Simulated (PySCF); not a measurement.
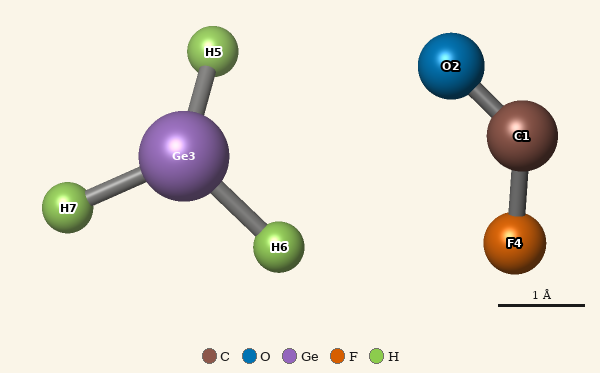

Figure 1. The structure as given in the input (ball-and-stick view, seen at a tilt; atoms are numbered from 1 in the order of the input). Sticks mark near contacts. Bond lengths as drawn: C–F 1.31 Å, C–O 1.17 Å and Ge–H 1.54 Å.

CH3FGeO: EPR calculation

CH3FGeO, multiplicity 3, computed with UKS BHandHLYP, IGLO-III on C F O, def2-TZVP-core on Ge, pcH-1 on H, non-relativistic, mean-field spin-orbit, GIAO (PySCF 2.14.0).

**Output**
```
UKS, coarse grid
  cycle   1  E = -2291.66820731  |g| = 1.18e+00
  cycle   2  E = -2291.49156793  |g| = 1.07e+00
  cycle   3  E = -2291.77902331  |g| = 3.96e-01
  cycle   4  E = -2291.82982130  |g| = 1.11e-01
  cycle   5  E = -2291.83250172  |g| = 2.00e-02
  cycle   6  E = -2291.83264826  |g| = 8.37e-03
  cycle   7  E = -2291.83267712  |g| = 2.47e-03
  cycle   8  E = -2291.83268361  |g| = 1.14e-03
  cycle   9  E = -2291.83268637  |g| = 6.22e-04
UKS, final grid
  cycle   1  E = -2291.83268992  |g| = 4.62e-04
  cycle   2  E = -2291.83269026  |g| = 4.88e-04
  cycle   3  E = -2291.83269040  |g| = 2.52e-04
  cycle   4  E = -2291.83269067  |g| = 8.45e-05
  cycle   5  E = -2291.83269068  |g| = 3.62e-05
  cycle   6  E = -2291.83269068  |g| = 1.26e-05
E = -2291.83269068 Eh   <S^2> = 2.0085 (exact 2.0000)
g shifts (ppm)      1          2          3
  rmc          -202       -202       -202
  gc            -33         16          0
  oz_so        -327       5329       6972
  total        -562       5143       6770
hyperfine (MHz)  atom isotope    a_iso     a_fc   dipolar eigenvalues
    0   13C     396.89     397.06    -29.44    -18.53     47.96
    1   17O     -31.33     -31.44    -45.66     18.08     27.58
    2  73Ge    -113.40    -115.15    -34.53     17.19     17.34
    3   19F     442.63     442.46   -147.85   -141.70    289.54
    4    1H      26.14      26.07     -3.47      0.65      2.81
    5    1H      27.84      27.77     -3.84      0.84      2.99
    6    1H      31.94      31.87     -4.39      0.88      3.51
zero-field splitting (cm-1)  D = -0.6169  E = -0.1278  (spin-spin -0.0330, spin-orbit -0.6045)
```

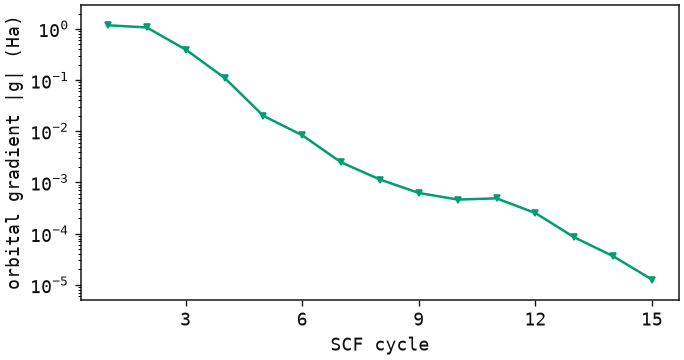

Figure 2. Convergence of the self-consistent field: orbital gradient |g| against the SCF cycle. All cycles printed in the log are drawn one after another.

This output came from the following input.

**Input**
```
{"job": {"kind": "epr", "xc": "BHandHLYP"}, "charge": 0, "multiplicity": 3}
C      2.431431    -0.593529    -0.267870
O      1.974433     0.315052     0.307431
Ge    -1.454106     0.395410     0.552231
F      1.794611    -1.541228    -0.912662
H     -1.013350     1.775938     0.028433
H     -0.878390    -0.740112    -0.318235
H     -2.993518     0.298080     0.624942
```

The first line tells a small driver script what to run in PySCF; the rest is the geometry in Å.

Run as:
```bash
OMP_NUM_THREADS=1 python <driver script> task.json out
```

**Results in brief**

| quantity | value |
| --- | --- |
| outcome | converged |
| total energy | −2291.832691 hartree |
| ⟨S²⟩ | 2.009 |
| isotropic g | 2.0061 |
| hardware | 1 CPU thread, shared host |
| wall time | 1.8 min |
| peak memory | 0.76 GiB |

Hardware used: one thread of Arm Neoverse V2. The machine was shared with other jobs.
